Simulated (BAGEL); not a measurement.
# ROHF/6-31G(d) (density fitting with qzvpp-jkfit, spherical functions) run of GeNH3Cl (SMILES [NH2][GeH][Cl])

What is the energy change on altering one bond length of GeNH3Cl at ROHF/6-31G* (density fitting with qzvpp-jkfit, spherical functions)? 

The calculation is run with BAGEL 1.2.2.

### 1 The structure to begin with

The species is GeNH3Cl (6 atoms), meant as a doublet with charge 0. SMILES: `[NH2][GeH][Cl]`. Geometry: relaxed at PBE0-D4/def2-TZVP. This is one conformer, not always the lowest.

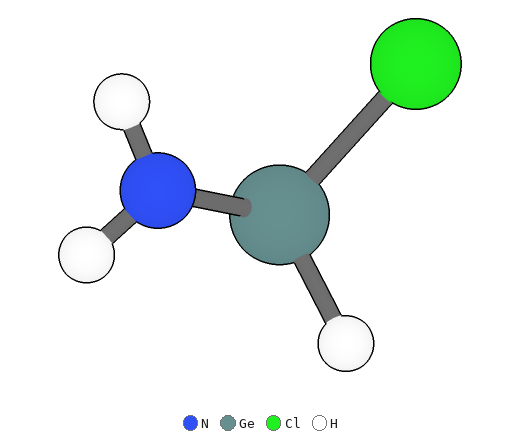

Viewed from a chosen angle; nitrogen blue, germanium teal, chlorine green, hydrogen white.

### 2 A single-point energy at ROHF/6-31G(d) (density fitting with qzvpp-jkfit, spherical functions)

job.json reads:

```json
{ "bagel": [

{
  "title": "molecule",
  "basis": "6-31gs.json",
  "df_basis": "qzvpp-jkfit",
  "angstrom": true,
  "geometry": [
    { "atom": "N", "xyz": [   -0.446300,    0.317900,   -0.788300 ] },
    { "atom": "Ge", "xyz": [    0.075400,   -0.151000,    0.908100 ] },
    { "atom": "Cl", "xyz": [    1.243000,   -1.956900,    0.623300 ] },
    { "atom": "H", "xyz": [   -0.984500,    1.171200,   -0.861400 ] },
    { "atom": "H", "xyz": [   -0.888700,   -0.414300,   -1.327200 ] },
    { "atom": "H", "xyz": [    1.043200,    0.969100,    1.399300 ] }
  ]
},
{
  "title": "rohf",
  "nopen": 1
},
{
  "title": "print",
  "file": "orbitals.molden",
  "orbitals": true
}

]}
```

The basis set 6-31G* is read from a file made from the Basis Set Exchange's data (not shown).

The run is started by

```sh
$ BAGEL_NUM_THREADS=1 BAGEL job.json > job.out
```

Output:

```text
* using 1 threads per process

  ===============================================================
  ===============================================================

  *** Geometry ***

  { "atom" : "N", "xyz" : [     -0.843385,      0.600744,     -1.489671 ] },
  { "atom" : "Ge", "xyz" : [      0.142485,     -0.285349,      1.716060 ] },
  { "atom" : "Cl", "xyz" : [      2.348930,     -3.698005,      1.177866 ] },
  { "atom" : "H", "xyz" : [     -1.860435,      2.213247,     -1.627810 ] },
  { "atom" : "H", "xyz" : [     -1.679400,     -0.782914,     -2.508045 ] },
  { "atom" : "H", "xyz" : [      1.971362,      1.831334,      2.644294 ] },

  Number of auxiliary basis functions:      525

  Since a DF basis is specified, we compute 2- and 3-index integrals:
    o Being stored without compression. Storage requirement is 0.021 GB

  Number of basis functions:       70
  Number of electrons      :       59

    * METHOD: MOLECULE                             0.48

  *** Open-shell HF ***

  === Nuclear Repulsion ===
   259.0768003271

      * DIIS with orbital gradients will be used.

  === ROHF iteration (6-31gs.json) ===
      0      -2590.59409207          0.03820028           0.23
      1      -2590.69977609          0.02566772           0.22
      2      -2590.73804752          0.01729693           0.22
      3      -2590.76630198          0.00121433           0.22
      4      -2590.76706275          0.00060011           0.23
      5      -2590.76734173          0.00026689           0.23
      6      -2590.76742196          0.00008499           0.22
      7      -2590.76746314          0.00003673           0.22
      8      -2590.76746898          0.00001110           0.22
      9      -2590.76747114          0.00000659           0.22
     10      -2590.76747124          0.00000201           0.22
     11      -2590.76747156          0.00000073           0.22
     12      -2590.76747159          0.00000030           0.22
     13      -2590.76747163          0.00000014           0.22
     14      -2590.76747164          0.00000007           0.22
     15      -2590.76747165          0.00000003           0.22
     16      -2590.76747165          0.00000001           0.22
     17      -2590.76747166          0.00000001           0.22
    * SCF iteration converged.

    * S^2 (ROHF) is 0.7500

    * Permanent dipole moment:
           (    1.087666,    -0.820989,    -0.058509) a.u.

    * METHOD: ROHF                                 4.40

    * METHOD: PRINT                                0.02

  ===============================================================
```

Wall time 5.1 s (1 thread of Arm Neoverse N1, shared host); peak memory 0.11 GiB.

### 3 The distorted shape at the same level

input.json reads:

```json
{ "bagel": [

{
  "title": "molecule",
  "basis": "6-31gs.json",
  "df_basis": "qzvpp-jkfit",
  "angstrom": "true",
  "geometry": [
    { "atom": "N", "xyz": [      -0.313572,       0.537573,      -0.626620 ] },
    { "atom": "Ge", "xyz": [       0.208128,       0.068673,       1.069780 ] },
    { "atom": "Cl", "xyz": [       1.375728,      -1.737227,       0.784980 ] },
    { "atom": "H", "xyz": [      -0.851772,       1.390873,      -0.699720 ] },
    { "atom": "H", "xyz": [      -0.888700,      -0.414300,      -1.327200 ] },
    { "atom": "H", "xyz": [       1.175928,       1.188773,       1.560980 ] }
  ]
},

{ "title": "rohf", "nopen": 1 },

{ "title": "print", "file": "orbitals.molden", "orbitals": "true" }

]}
```

The basis set 6-31G* is read from a file made from the Basis Set Exchange's data (not shown).

The run is started by

```sh
$ BAGEL_NUM_THREADS=1 BAGEL input.json > input.out
```

Output:

```text
* using 1 threads per process

  ===============================================================
  ===============================================================

  *** Geometry ***

  { "atom" : "N", "xyz" : [     -0.592565,      1.015866,     -1.184140 ] },
  { "atom" : "Ge", "xyz" : [      0.393305,      0.129773,      2.021591 ] },
  { "atom" : "Cl", "xyz" : [      2.599749,     -3.282883,      1.483397 ] },
  { "atom" : "H", "xyz" : [     -1.609616,      2.628369,     -1.322279 ] },
  { "atom" : "H", "xyz" : [     -1.679400,     -0.782914,     -2.508045 ] },
  { "atom" : "H", "xyz" : [      2.222182,      2.246455,      2.949825 ] },

  Number of auxiliary basis functions:      525

  Since a DF basis is specified, we compute 2- and 3-index integrals:
    o Being stored without compression. Storage requirement is 0.021 GB

  Number of basis functions:       70
  Number of electrons      :       59

    * METHOD: MOLECULE                             0.49

  *** Open-shell HF ***

  === Nuclear Repulsion ===
   257.5059541133

      * DIIS with orbital gradients will be used.

  === ROHF iteration (6-31gs.json) ===
      0      -2590.54346046          0.03874402           0.23
      1      -2590.63702573          0.02797015           0.22
      2      -2590.67469593          0.02123254           0.22
      3      -2590.71608487          0.00132852           0.22
      4      -2590.71701209          0.00063448           0.22
      5      -2590.71735862          0.00028177           0.22
      6      -2590.71745803          0.00007777           0.22
      7      -2590.71750479          0.00002330           0.22
      8      -2590.71751268          0.00000994           0.22
      9      -2590.71751395          0.00000462           0.22
     10      -2590.71751410          0.00000131           0.22
     11      -2590.71751437          0.00000065           0.22
     12      -2590.71751434          0.00000022           0.22
     13      -2590.71751437          0.00000012           0.22
     14      -2590.71751438          0.00000004           0.22
     15      -2590.71751438          0.00000002           0.22
     16      -2590.71751439          0.00000001           0.22
    * SCF iteration converged.

    * S^2 (ROHF) is 0.7500

    * Permanent dipole moment:
           (    1.106116,    -0.797931,    -0.044212) a.u.

    * METHOD: ROHF                                 4.16

    * METHOD: PRINT                                0.02

  ===============================================================
```

Run time: 5.1 s. Hardware: 1 thread of Arm Neoverse N1, shared host; peak memory 0.11 GiB.

### 4 Outcome

At ROHF/6-31G* (density fitting with qzvpp-jkfit, spherical functions):

```
                                                         quantity           value
                                        first shape: total energy  -2590.76747 Eh
                                       first shape: dipole moment          3.47 D
                                                first shape: ⟨S²⟩           0.750
                                    distorted shape: total energy  -2590.71751 Eh
                                   distorted shape: dipole moment          3.47 D
                                            distorted shape: ⟨S²⟩           0.750
energy change with the N1–H5 bond stretched from 1.011 to 1.314 Å        1.359 eV
```

What this shows: With the N1–H5 bond stretched from 1.011 to 1.314 Å the energy rises by 1.36 eV (31 kcal/mol). The first shape isn't relaxed at this level, so the change isn't measured from a minimum.
